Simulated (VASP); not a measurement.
# NiSb (Breithauptite) with LDA + U: from relaxation to properties, part 6 of 13

Wanted: the relaxed cell of NiSb (Breithauptite) and its properties. The start is a cell from a database of measured crystal structures.

VASP 6.6.1, plane waves and PAW; the level of theory is named at each step.

Still holding for the runs below: The k-mesh is coarse for a metal. A U on the itinerant d states of such a compound is hard to justify; it moves the bands at the Fermi level.

So far. Step 6 (Magnetic order: antiferromagnetic, q = (1/2, 1/2, 0)): The energy lies +1.3 meV an atom from the first pattern, a difference of sampling, since both runs hold the same state. The moments fall under 0.1 μB, and the mesh shows no gap. Step 7 (The orders side by side): All patterns lost their moments. Runs that ended non-magnetic differ by up to 5.2 meV an atom among themselves, which is the error from the unlike meshes of the cells. The session goes on with moments started at or near zero.

## (8) Relaxing cell and atoms (LDA + U)

This step: LDA, DFT+U (Ni d 4 eV), zero-moment start; plane waves and PAW (Ni, Sb) (VASP 6.6.1).

System of this step: NiSb (Breithauptite). Symmetry: P6_3/mmc, No. 194, hexagonal system. The conventional cell has a = 3.940 Å, b = 3.940 Å, c = 5.140 Å, α = 90.00°, β = 90.00°, γ = 120.00°. Nearest to Ni lie 2 Ni at 2.57 Å and 6 Sb at 2.61 Å. Nearest to Sb lie 6 Ni at 2.61 Å. Farther neighbours are not listed.

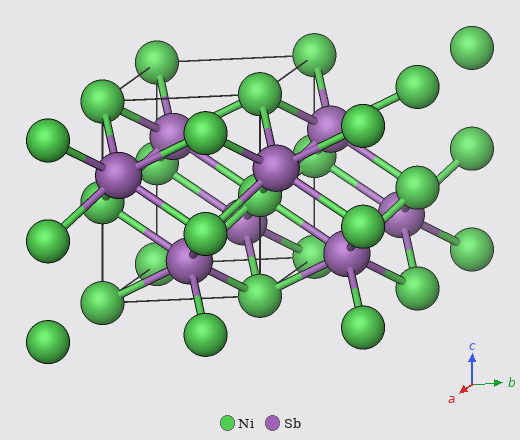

The cell of this step (nickel green, antimony purple). Bonds to atoms that aren't drawn are left out. 2×2×1 cells are drawn. Some periodic images of atoms are drawn too.

The start need not lie at this functional's minimum. ISIF = 3 frees volume, shape and positions, and EDIFFG sets the threshold on forces and stress at which the search stops.

Contents of INCAR:

```
SYSTEM = NiSb
PREC = Accurate
ENCUT = 400
EDIFF = 1E-06
NELM = 100
ISMEAR = 0
SIGMA = 0.05
LREAL = .FALSE.
ALGO = Normal
GGA = CA
NBANDS = 23
ISPIN = 2
MAGMOM = 0 0 -0 -0
LDAU = .TRUE.
LDAUTYPE = 2
LDAUL = 2 -1
LDAUU = 4 0
LDAUJ = 0 0
LDAUPRINT = 1
LASPH = .TRUE.
LMAXMIX = 4
LORBIT = 11
LWAVE = .FALSE.
LCHARG = .FALSE.
KPAR = 8
IBRION = 2
NSW = 60
ISIF = 3
EDIFFG = -0.01
```

Contents of POSCAR:

```
NiSb
1.0
    3.9400000000      0.0000000000      0.0000000000
   -1.9700000000      3.4121400909      0.0000000000
    0.0000000000      0.0000000000      5.1400000000
Ni Sb
2 2
Direct
    0.0000000000      0.0000000000      0.0000000000
    0.0000000000      0.0000000000      0.5000000000
    0.3333333333      0.6666666667      0.2500000000
    0.6666666667      0.3333333333      0.7500000000
```

Contents of KPOINTS:

```
Automatic mesh
0
Gamma
7 7 5
0 0 0
```

PAW data sets: Ni and Sb (LDA family, release 64).

Run with:

```bash
$ mpirun -np 8 vasp_std
```

The log of the run:

```text
[... set-up lines as in an earlier step ...]
 entering main loop
       N       E                     dE             d eps       ncg     rms          rms(c)
DAV:   1     0.155157982338E+03    0.15516E+03   -0.10456E+04  2208   0.111E+03
DAV:   2    -0.115138400899E+02   -0.16667E+03   -0.15918E+03  2355   0.254E+02
DAV:   3    -0.198144019827E+02   -0.83006E+01   -0.81899E+01  2670   0.741E+01
DAV:   4    -0.199621305527E+02   -0.14773E+00   -0.14767E+00  2453   0.966E+00
DAV:   5    -0.199668566007E+02   -0.47260E-02   -0.47258E-02  2830   0.174E+00    0.949E+00
DAV:   7    -0.194492320332E+02    0.55103E+00   -0.24849E+00  2600   0.312E+01    0.409E+00
DAV:   8    -0.193713054442E+02    0.77927E-01   -0.48681E-01  2719   0.798E+00    0.464E-01
DAV:   9    -0.193695406198E+02    0.17648E-02   -0.16359E-02  2750   0.115E+00    0.311E-01
DAV:  10    -0.193694580337E+02    0.82586E-04   -0.37690E-03  2432   0.649E-01    0.163E-01
DAV:  11    -0.193694151427E+02    0.42891E-04   -0.99499E-04  3010   0.518E-01    0.570E-02
DAV:  12    -0.193694261025E+02   -0.10960E-04   -0.21946E-04  2616   0.147E-01    0.522E-02
DAV:  13    -0.193694225322E+02    0.35703E-05   -0.12002E-05  2882   0.266E-02    0.122E-02
DAV:  14    -0.193694224621E+02    0.70082E-07   -0.43883E-06  2376   0.243E-02
   1 F= -.19369422E+02 E0= -.19368549E+02  d E =-.193694E+02  mag=     0.0000
 curvature:   0.00 expect dE= 0.000E+00 dE for cont linesearch  0.000E+00
 trial: gam= 0.00000 g(F)=  0.444E-46 g(S)=  0.691E+00 ort = 0.000E+00 (trialstep = 0.100E+01)
 search vector abs. value=  0.691E+00
 bond charge predicted
       N       E                     dE             d eps       ncg     rms          rms(c)
DAV:   1    -0.329962619994E+02   -0.13627E+02   -0.12940E+02  2558   0.166E+02    0.378E+01
DAV:   2    -0.406628479429E+02   -0.76666E+01   -0.18735E+02  2327   0.262E+02    0.412E+01
DAV:   3    -0.199169171857E+02    0.20746E+02   -0.63969E+01  2516   0.145E+02    0.108E+01
DAV:   4    -0.195220137883E+02    0.39490E+00   -0.52801E+00  2910   0.282E+01    0.686E+00
DAV:   5    -0.193980211523E+02    0.12399E+00   -0.53942E-01  3147   0.862E+00    0.430E+00
DAV:   6    -0.193837722837E+02    0.14249E-01   -0.18009E-01  2653   0.755E+00    0.158E+00
DAV:   7    -0.193719616611E+02    0.11811E-01   -0.51433E-02  2813   0.372E+00    0.365E-01
DAV:   8    -0.193721455234E+02   -0.18386E-03   -0.26207E-03  2467   0.419E-01    0.279E-01
DAV:   9    -0.193720458124E+02    0.99711E-04   -0.86791E-04  2705   0.516E-01    0.337E-02
DAV:  10    -0.193720438836E+02    0.19289E-05   -0.93544E-05  2684   0.981E-02    0.181E-02
DAV:  11    -0.193720439033E+02   -0.19708E-07   -0.50215E-06  2332   0.300E-02
   2 F= -.19372044E+02 E0= -.19370687E+02  d E =-.262144E-02  mag=    -0.0000
[...]
3 F= -.19563016E+02 E0= -.19561945E+02  d E =-.193594E+00  mag=     0.0000
[...]
4 F= -.19562826E+02 E0= -.19561754E+02  d E =-.193404E+00  mag=    -0.0000
[...]
5 F= -.19562898E+02 E0= -.19561862E+02  d E =-.720667E-04  mag=    -0.0000
[...]
6 F= -.19562938E+02 E0= -.19561935E+02  d E =-.111696E-03  mag=    -0.0000
[...]
7 F= -.19563016E+02 E0= -.19562012E+02  d E =-.786238E-04  mag=    -0.0000
[...]
8 F= -.19563082E+02 E0= -.19562070E+02  d E =-.143896E-03  mag=     0.0000
 curvature:  -0.68 expect dE=-0.400E-04 dE for cont linesearch -0.389E-04
 ZBRENT: interpolating
 opt :   0.6864  next Energy=   -19.563094 (dE=-0.157E-03)
 bond charge predicted
       N       E                     dE             d eps       ncg     rms          rms(c)
DAV:   1    -0.195632907136E+02   -0.20930E-03   -0.19455E-03  2488   0.689E-01    0.130E-01
DAV:   2    -0.195634963112E+02   -0.20560E-03   -0.31090E-03  2572   0.109E+00    0.158E-01
DAV:   3    -0.195630958571E+02    0.40045E-03   -0.12568E-03  2572   0.711E-01    0.223E-02
DAV:   4    -0.195630895654E+02    0.62917E-05   -0.27090E-05  2306   0.404E-02    0.600E-03
DAV:   5    -0.195630890140E+02    0.55138E-06   -0.12314E-06  1510   0.204E-02
   9 F= -.19563089E+02 E0= -.19562079E+02  d E =-.151340E-03  mag=     0.0000
 curvature:  -0.22 expect dE=-0.441E-06 dE for cont linesearch -0.439E-06
 trial: gam=-0.07618 g(F)=  0.656E-49 g(S)=  0.198E-05 ort = 0.237E-04 (trialstep = 0.315E+00)
 search vector abs. value=  0.239E-07
 reached required accuracy - stopping structural energy minimisation
```

The job ended after 32 s (8 MPI ranks of AMD EPYC 9R45, shared host; peak memory 1.6 GiB; 3.7 min of CPU time).

OUTCAR, selected parts (step 8):

```text
   NELECT =      30.0000    total number of electrons

atom =   1  type =  1  l = 2

 onsite density matrix

spin component  1

  0.8757  0.0000 -0.0000  0.0448 -0.0000
  0.0000  0.8701 -0.0000 -0.0000  0.0448
 -0.0000 -0.0000  0.8932 -0.0000 -0.0000
  0.0448 -0.0000 -0.0000  0.8701  0.0000
 -0.0000  0.0448 -0.0000  0.0000  0.8757

spin component  2

 occupancies and eigenvectors

  o =  0.8280  v =  0.0000  0.0000  0.0000  0.0000  0.0000  0.0000 -0.7290  0.0000  0.0000  0.6845      0.0000  0.0000  0.0000  0.0000  0.0000  0.0000  0.0000  0.0000  0.0000  0.0000
  o =  0.8280  v =  0.0000  0.0000  0.0000  0.0000  0.0000 -0.6845  0.0000 -0.0000  0.7290 -0.0000      0.0000  0.0000  0.0000  0.0000  0.0000  0.0000  0.0000  0.0000  0.0000  0.0000
  o =  0.8280  v =  0.0000 -0.7290  0.0000  0.0000  0.6845  0.0000  0.0000  0.0000  0.0000  0.0000      0.0000  0.0000  0.0000  0.0000  0.0000  0.0000  0.0000  0.0000  0.0000  0.0000
  o =  0.8280  v = -0.6845  0.0000 -0.0000  0.7290 -0.0000  0.0000  0.0000  0.0000  0.0000  0.0000      0.0000  0.0000  0.0000  0.0000  0.0000  0.0000  0.0000  0.0000  0.0000  0.0000
  o =  0.8932  v =  0.0000  0.0000  0.0000  0.0000  0.0000  0.0000  0.0000  1.0000  0.0000  0.0000      0.0000  0.0000  0.0000  0.0000  0.0000  0.0000  0.0000  0.0000  0.0000  0.0000
  o =  0.8932  v =  0.0000  0.0000  1.0000  0.0000  0.0000  0.0000  0.0000  0.0000  0.0000  0.0000      0.0000  0.0000  0.0000  0.0000  0.0000  0.0000  0.0000  0.0000  0.0000  0.0000
  o =  0.9178  v =  0.0000  0.0000  0.0000  0.0000  0.0000  0.0000  0.6845 -0.0000  0.0000  0.7290      0.0000  0.0000  0.0000  0.0000  0.0000  0.0000  0.0000  0.0000  0.0000  0.0000
  o =  0.9178  v =  0.0000  0.0000  0.0000  0.0000  0.0000 -0.7290  0.0000  0.0000 -0.6845  0.0000      0.0000  0.0000  0.0000  0.0000  0.0000  0.0000  0.0000  0.0000  0.0000  0.0000
  o =  0.9178  v =  0.0000  0.6845 -0.0000  0.0000  0.7290  0.0000  0.0000  0.0000  0.0000  0.0000      0.0000  0.0000  0.0000  0.0000  0.0000  0.0000  0.0000  0.0000  0.0000  0.0000
  o =  0.9178  v = -0.7290  0.0000  0.0000 -0.6845  0.0000  0.0000  0.0000  0.0000  0.0000  0.0000      0.0000  0.0000  0.0000  0.0000  0.0000  0.0000  0.0000  0.0000  0.0000  0.0000

atom =   2  type =  1  l = 2

 onsite density matrix

spin component  1

  0.8757 -0.0000  0.0000 -0.0448 -0.0000
 -0.0000  0.8701  0.0000 -0.0000 -0.0448
  0.0000  0.0000  0.8932 -0.0000 -0.0000
 -0.0448 -0.0000 -0.0000  0.8701  0.0000
 -0.0000 -0.0448 -0.0000  0.0000  0.8757

spin component  2

 occupancies and eigenvectors

  o =  0.8280  v =  0.0000  0.0000  0.0000  0.0000  0.0000  0.0000  0.7290  0.0000 -0.0000  0.6845      0.0000  0.0000  0.0000  0.0000  0.0000  0.0000  0.0000  0.0000  0.0000  0.0000
  o =  0.8280  v =  0.0000  0.0000  0.0000  0.0000  0.0000  0.6845  0.0000 -0.0000  0.7290  0.0000      0.0000  0.0000  0.0000  0.0000  0.0000  0.0000  0.0000  0.0000  0.0000  0.0000
  o =  0.8280  v =  0.0000  0.7290  0.0000 -0.0000  0.6845  0.0000  0.0000  0.0000  0.0000  0.0000      0.0000  0.0000  0.0000  0.0000  0.0000  0.0000  0.0000  0.0000  0.0000  0.0000
  o =  0.8280  v =  0.6845  0.0000 -0.0000  0.7290  0.0000  0.0000  0.0000  0.0000  0.0000  0.0000      0.0000  0.0000  0.0000  0.0000  0.0000  0.0000  0.0000  0.0000  0.0000  0.0000
  o =  0.8932  v =  0.0000  0.0000  0.0000  0.0000  0.0000  0.0000  0.0000 -1.0000 -0.0000 -0.0000      0.0000  0.0000  0.0000  0.0000  0.0000  0.0000  0.0000  0.0000  0.0000  0.0000
  o =  0.8932  v =  0.0000  0.0000 -1.0000 -0.0000 -0.0000  0.0000  0.0000  0.0000  0.0000  0.0000      0.0000  0.0000  0.0000  0.0000  0.0000  0.0000  0.0000  0.0000  0.0000  0.0000
  o =  0.9178  v =  0.0000  0.0000  0.0000  0.0000  0.0000  0.0000  0.6845  0.0000  0.0000 -0.7290      0.0000  0.0000  0.0000  0.0000  0.0000  0.0000  0.0000  0.0000  0.0000  0.0000
  o =  0.9178  v =  0.0000  0.0000  0.0000  0.0000  0.0000 -0.7290  0.0000 -0.0000  0.6845  0.0000      0.0000  0.0000  0.0000  0.0000  0.0000  0.0000  0.0000  0.0000  0.0000  0.0000
  o =  0.9178  v =  0.0000  0.6845  0.0000  0.0000 -0.7290  0.0000  0.0000  0.0000  0.0000  0.0000      0.0000  0.0000  0.0000  0.0000  0.0000  0.0000  0.0000  0.0000  0.0000  0.0000
  o =  0.9178  v = -0.7290  0.0000 -0.0000  0.6845  0.0000  0.0000  0.0000  0.0000  0.0000  0.0000      0.0000  0.0000  0.0000  0.0000  0.0000  0.0000  0.0000  0.0000  0.0000  0.0000

 E-fermi :  10.8190

 spin component 1
 k-point     1 :       0.0000    0.0000    0.0000
  band No.  band energies     occupation
    ...
      9       7.9778      1.00000
     10       7.9778      1.00000
     11       8.8534      1.00000
     12       8.8534      1.00000
     13      10.3823      1.00000
     14      11.7272      0.00000
     15      11.7272      0.00000
     16      13.4564      0.00000
     17      13.4564      0.00000
     18      14.2424      0.00000
    ...

 k-point     2 :       0.1429    0.0000    0.0000
  band No.  band energies     occupation
    ...
     11       8.8253      1.00000
     12       8.8537      1.00000
     13      10.0027      1.00000
     14      10.2908      1.00000
     15      10.7634      0.94224
     16      12.6411      0.00000
     17      14.2697      0.00000
     18      14.7377      0.00000
     19      15.7795      0.00000
     20      16.8627      0.00000
    ...

  Total       -0.0080970     -0.0080970     -0.0057737      0.0000000      0.0000000     -0.0000000
  in kB       -0.2043469     -0.2043469     -0.1457121      0.0000000      0.0000000     -0.0000000
  external PRESSURE =      -0.1848020 kB  Pullay stress =       0.0000000 kB

 POSITION                                       TOTAL-FORCE (eV/Angst)
 -----------------------------------------------------------------------------------
      0.00000     -0.00000      0.00000         0.000000      0.000000      0.000000
      0.00000      0.00000      2.49943         0.000000     -0.000000      0.000000
     -0.00000      2.21092      1.24971        -0.000000      0.000000     -0.000000
      1.91471      1.10546      3.74914         0.000000     -0.000000      0.000000
 -----------------------------------------------------------------------------------
    total drift:                               -0.000000      0.000000      0.000000

  FREE ENERGIE OF THE ION-ELECTRON SYSTEM (eV)
  ---------------------------------------------------
  free  energy   TOTEN  =       -19.5630890140 eV

  energy  without entropy=      -19.5610690544  energy(sigma->0) =      -19.56207903

 reached required accuracy - stopping structural energy minimisation

 magnetization (x)
# of ion       s       p       d       tot
------------------------------------------
    1        0.000   0.000  -0.000  -0.000
    2        0.000   0.000  -0.000  -0.000
    3       -0.000  -0.000   0.000  -0.000
    4       -0.000  -0.000   0.000  -0.000
--------------------------------------------------
tot          0.000  -0.000  -0.000  -0.000

[... 8 parts as in an earlier step ...]

[... 9 further parts left out ...]
```

CONTCAR:

```
NiSb
   1.00000000000000
     3.8294193997681485   -0.0000000000000000   -0.0000000000000000
    -1.9147096998840742    3.3163744819343806    0.0000000000000000
     0.0000000000000000    0.0000000000000000    4.9988568289822934
  Ni              Sb
     2     2
Direct
     0.0000000000000000    0.0000000000000000    0.0000000000000000
     0.0000000000000000    0.0000000000000000    0.5000000000000000
     0.3333333332999970    0.6666666667000030    0.2500000000000000
     0.6666666667000030    0.3333333332999970    0.7500000000000000
```

This run allows spin, but its moments start at zero, where symmetry between the spins tends to hold them, although Ni can carry a moment. After so large a change of volume the plane waves of the start cell no longer fit, so the final stress carries a basis-set error. The run keeps the 24 symmetry operations of its start, so it cannot find a distortion of lower symmetry.

Step by step:

| step | energy less that of the first step (eV) | largest force (eV/Å) | pressure (GPa) | volume (Å³) |
| --- | --- | --- | --- | --- |
| 1 | 0.0000 | 0.0000 | -10.12 | 69.10 |
| 2 | -0.0026 | 0.0000 | 14.02 | 58.75 |
| 3 | -0.1936 | 0.0000 | 0.05 | 63.55 |
| 4 | -0.1934 | 0.0000 | -0.44 | 63.66 |
| 5 | -0.1935 | 0.0000 | -0.26 | 63.64 |
| 6 | -0.1935 | 0.0000 | -0.22 | 63.62 |
| 7 | -0.1936 | 0.0000 | -0.23 | 63.58 |
| 8 | -0.1937 | 0.0000 | 0.10 | 63.44 |
| 9 | -0.1937 | 0.0000 | -0.02 | 63.48 |

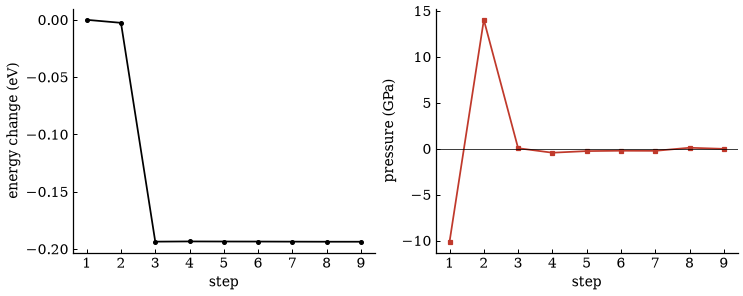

Energy and pressure along the relaxation.

| conventional cell, symmetrised | before | after | change |
| --- | --- | --- | --- |
| a (Å) | 3.940 | 3.829 | -2.8 % |
| b (Å) | 3.940 | 3.829 | -2.8 % |
| c (Å) | 5.140 | 4.999 | -2.7 % |
| volume (Å³/atom) | 17.28 | 15.87 | -8.1 % |

Final coordinates:

```xyz
4
Lattice="3.8294 0.0000 0.0000 -1.9147 3.3164 0.0000 0.0000 0.0000 4.9989" Properties=species:S:1:pos:R:3 pbc="T T T"
Ni    0.0000    0.0000    0.0000
Ni    0.0000    0.0000    2.4994
Sb    0.0000    2.2109    1.2497
Sb    1.9147    1.1055    3.7491
```

This step gave:

```
electrons                       : 30
bands                           : 23
irreducible k points            : 24
symmetry operations             : 24
free energy (TOTEN)             : -19.56 eV
energy at zero smearing         : -19.56 eV
Fermi energy                    : 10.82 eV
pressure                        : -0.01848 GPa
SCF cycles over all ionic steps : 71
```

It ends with forces that vanish by symmetry and a pressure of -0.02 GPa.

[end of part 6 of 13]

[Lines on the potential files, build, host, timing and source positions are cut from VASP's logs without a mark.]

[Logs are printed without paths, hosts, clocks, repeated set-up lines and the standing remarks that a program may print on its own settings, such as how far it seeks lower states.]

[Hosts, paths, dates, database ids (printed as entryN), source tags and the programs' standing remarks are cut or masked in the printed files.]

[A measured line is paired with the nearest computed mode of its activity, which favours agreement.]

[In band tables of VASP the shares of atoms and orbitals are scaled to a sum of 1 inside the atoms' spheres.]
